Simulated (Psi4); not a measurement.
# H2Sb (SMILES [SbH2]) at UMN12-SX/def2-SVPD (density fitting, core potential)

Aim: the energy difference between two shapes of H2Sb at UMN12-SX/def2-SVPD (density fitting, core potential), from 2 runs. 

The calculation is run with Psi4 1.11.

### Step 1. The structure to begin with

H2Sb: 3 atoms, total charge 0, spin state doublet. SMILES: `[SbH2]`. The coordinates come from a PBE0-D4/def2-TZVP relaxation.

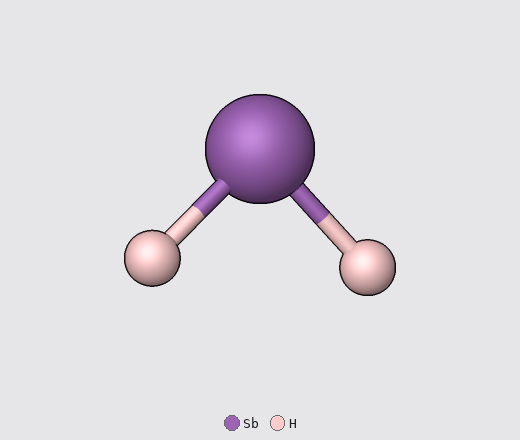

Viewed from a chosen angle; antimony purple, hydrogen pink.

### Step 2. The energy at UMN12-SX/def2-SVPD (density fitting, core potential)

File run.py:

```python
import numpy as np
from ase.calculators.psi4 import Psi4
from ase import Atoms

atoms = Atoms(['Sb', 'H', 'H'], positions=[
    [0.659800, -0.346300, 0.315700],
    [0.046700, 1.244200, 0.163200],
    [-0.717300, -0.962700, -0.492100],
])
calc = Psi4(atoms=atoms, method='mn12-sx', basis='def2-SVPD', memory='1600MB', num_threads=1, charge=0, multiplicity=2, label='h2sb', reference='uks')
calc.psi4.set_options({'scf_type': 'disk_df'})
atoms.calc = calc

print(f'energy: {atoms.get_potential_energy():.6f} eV')
```

On the command line:

```console
$ python run.py
```

h2sb.dat:

```text
=> Loading Basis Set <=

    Name: DEF2-SVPD
    Role: ORBITAL
    Keyword: BASIS

    !!!  WARNING: ECP capability is in beta. Please check occupations closely.  !!!

         ---------------------------------------------------------
                                   SCF
                              UKS Reference
                        1 Threads,   1525 MiB Core
         ---------------------------------------------------------

  ==> Geometry <==

    Molecular point group: c1
    Full point group: C1

    Geometry (in Angstrom), charge = 0, multiplicity = 2:

       Center              X                  Y                   Z               Mass
    ------------   -----------------  -----------------  -----------------  -----------------
         SB           0.016317785202    -0.007986712172     0.007873565034   120.903812000000
         H           -0.596782214798     1.582513287828    -0.144626434966     1.007825032230
         H           -1.360782214798    -0.624386712172    -0.799926434966     1.007825032230

  Running in c1 symmetry.

  Rotational constants: A =      5.83188  B =      5.68596  C =      2.87900 [cm^-1]
  Rotational constants: A = 174835.43010  B = 170460.86689  C =  86310.21890 [MHz]
  Nuclear repulsion =   14.441752902689416

[... 83 lines left out ...]
    Weights Tolerance      =       1.00E-15
[... 54 lines left out ...]
   @DF-UKS iter SAD:  -238.41687718096387   -2.38417e+02   0.00000e+00
[... 1 line left out ...]
   @DF-UKS iter   2:  -239.65205596362082   -1.52683e-02   1.12020e-02 DIIS/ADIIS
[... 1 line left out ...]
   @DF-UKS iter   4:  -239.82258739730733   -8.50401e-04   4.15749e-04 DIIS/ADIIS
[... 1 line left out ...]
   @DF-UKS iter   6:  -239.82299902650604   -1.31534e-05   1.12982e-05 DIIS
[... 1 line left out ...]
   @DF-UKS iter   8:  -239.82299971827968   -5.86219e-08   6.88720e-07 DIIS
[... 9 lines left out ...]
   @Spin Contamination Metric:   3.685699682E-03
[... 1 line left out ...]
   @S^2 Observed:                7.536856997E-01
[... 1 line left out ...]
   @S   Observed:                5.000000000E-01
[... 35 lines left out ...]
    Final Occupation by Irrep:
              A
    DOCC [    12 ]
    SOCC [     1 ]
    NA   [    13 ]
    NB   [    12 ]

  @DF-UKS Final Energy:  -239.82299971827968

   => Energetics <=

    Nuclear Repulsion Energy =             14.4417529026894158
    One-Electron Energy =                -448.7784785595625863
    Two-Electron Energy =                 208.5616513297003110
    DFT Exchange-Correlation Energy =     -14.0479253911068227
    Empirical Dispersion Energy =           0.0000000000000000
    VV10 Nonlocal Energy =                  0.0000000000000000
    Total Energy =                       -239.8229997182796751

  UHF NO Occupations:
  HONO-2 :   11  A 1.9994345
  HONO-1 :   12  A 1.9992067
  HONO-0 :   13  A 1.0000000
  LUNO+0 :   14  A 0.0007933
  LUNO+1 :   15  A 0.0005655
  LUNO+2 :   16  A 0.0004437
  LUNO+3 :   17  A 0.0000136

Computation Completed

Properties will be evaluated at   0.000000,   0.000000,   0.000000 [a0]

Properties computed using the SCF density matrix

 Multipole Moments:

 ------------------------------------------------------------------------------------
     Multipole            Electronic (a.u.)      Nuclear  (a.u.)        Total (a.u.)
 ------------------------------------------------------------------------------------

 L = 1.  Multiply by 2.5417464519 to convert [e a0] to [Debye]
 Dipole X            :          3.0592137           -2.9900293            0.0691844
 Dipole Y            :         -1.4972319            1.4634648           -0.0337671
 Dipole Z            :          1.4761950           -1.4427320            0.0334630
 Magnitude           :                                                    0.0839433

 ------------------------------------------------------------------------------------

	total time  =          3 seconds =       0.05 minutes
```

On the terminal:

```text
energy: -6525.916223 eV
```

Wall time 3.9 s (1 thread of Intel Xeon 6975P-C (Granite Rapids), shared host); peak memory 0.45 GiB.

### Step 3. The distorted shape, same level

File job.inp:

```
memory 1.6 GB

molecule m {
  0 2
  Sb     0.693846    -0.308517     0.303653
  H      0.055708     1.249316     0.152639
  H     -0.726201    -0.940616    -0.511522
  symmetry c1
}

set basis def2-SVPD
set reference uks
set scf_type disk_df

E, wfn = energy('mn12-sx', return_wfn=True)
```

On the command line:

```console
$ psi4 -n 1 job.inp job.out
```

job.out, cut to the lines that bear on the results:

```text
[...]
    !!!  WARNING: ECP capability is in beta. Please check occupations closely.  !!!
[...]
  Running in c1 symmetry.
[...]
  Nuclear repulsion =   14.354117138654770
[...]
   @DF-UKS iter   2:  -239.65427259271274   -2.32490e-02   1.12897e-02 ADIIS/DIIS
[...]
   @DF-UKS iter   8:  -239.82223172405941   -2.27491e-07   2.30943e-06 DIIS
[...]
   @S^2 Expected:                7.500000000E-01
[...]
  @DF-UKS Final Energy:  -239.82223174401071
   => Energetics <=
    Nuclear Repulsion Energy =             14.3541171386547699
    One-Electron Energy =                -448.6005347083220158
    Two-Electron Energy =                 208.4686974675705926
    DFT Exchange-Correlation Energy =     -14.0445116419140454
    Empirical Dispersion Energy =           0.0000000000000000
    VV10 Nonlocal Energy =                  0.0000000000000000
    Total Energy =                       -239.8222317440107076
[...]
 Multipole Moments:
 ------------------------------------------------------------------------------------
     Multipole            Electronic (a.u.)      Nuclear  (a.u.)        Total (a.u.)
 ------------------------------------------------------------------------------------
 L = 1.  Multiply by 2.5417464519 to convert [e a0] to [Debye]
 Dipole X            :          3.5218452           -3.4128898            0.1089555
 Dipole Y            :         -1.4069280            1.3982483           -0.0086797
 Dipole Z            :          0.0000009           -0.0000000            0.0000009
 Magnitude           :                                                    0.1093006
[...]
```

Run time: 3.9 s. Hardware: 1 thread of Intel Xeon 6975P-C (Granite Rapids), shared host; peak memory 0.44 GiB.

### Step 4. Results

Level: UMN12-SX/def2-SVPD (density fitting, core potential).

| quantity | value |
| --- | --- |
| first shape: total energy | -239.82300 Eh |
| first shape: dipole moment | 0.21 D |
| first shape: HOMO energy (highest over α and β) | -5.70 eV |
| first shape: LUMO energy (lowest over α and β) | -4.07 eV |
| first shape: ⟨S²⟩ | 0.754 |
| distorted shape: total energy | -239.82223 Eh |
| distorted shape: dipole moment | 0.28 D |
| distorted shape: HOMO energy (highest over α and β) | -5.70 eV |
| distorted shape: LUMO energy (lowest over α and β) | -4.07 eV |
| distorted shape: ⟨S²⟩ | 0.754 |
| energy change with the atoms displaced | 0.021 eV |

What this shows: With the atoms displaced the energy rises by 0.02 eV (2.0 kJ/mol). The first shape isn't relaxed at this level, so the change isn't measured from a minimum.
